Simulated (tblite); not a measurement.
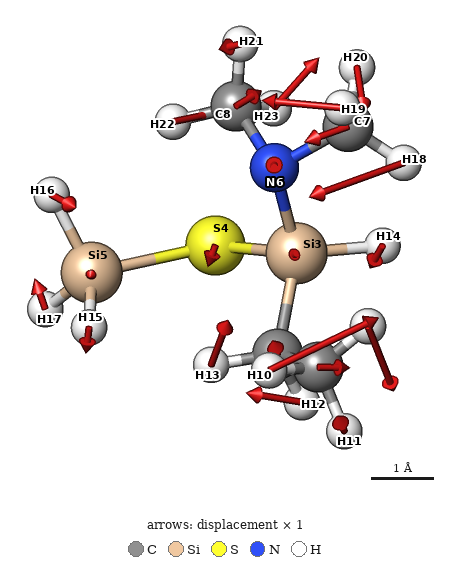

This is a relaxation of C$_{4}$H$_{15}$NSSi$_{2}$. The starting structure is drawn; red arrows show the displacements, at their true length. The two geometries are superimposed by the best rigid fit.

The picture is a ball-and-stick view, seen at a tilt.

All numbers below come from tblite 0.8.0, GFN2-xTB geometry optimisation, gas phase. 

What happened in the run?

Answer. The atom that moves furthest after the best rigid fit is an H atom (2.08 Å). Largest moves by element: H 2.08 Å, C 0.85 Å, N 0.50 Å, S 0.41 Å, Si 0.23 Å. Some distances before and after: C–Si 1.841 → 1.900 Å, N–Si 1.767 → 1.719 Å, C–H 1.130 → 1.089 Å, C–N 1.481 → 1.446 Å. Bond angles that change, for instance: Si–N–C 106.4° → 121.1°, N–Si–H 107.3° → 117.2°, S–Si–H 110.4° → 100.6°. Among other motions, groups turn about C–C by about 45°, C–Si by about 40°, S–Si by about 35°. The energy falls by 31.5 kcal/mol in 274 geometry steps. The run took 3.4 s on 1 thread of Arm Neoverse V1, with other jobs on the host.
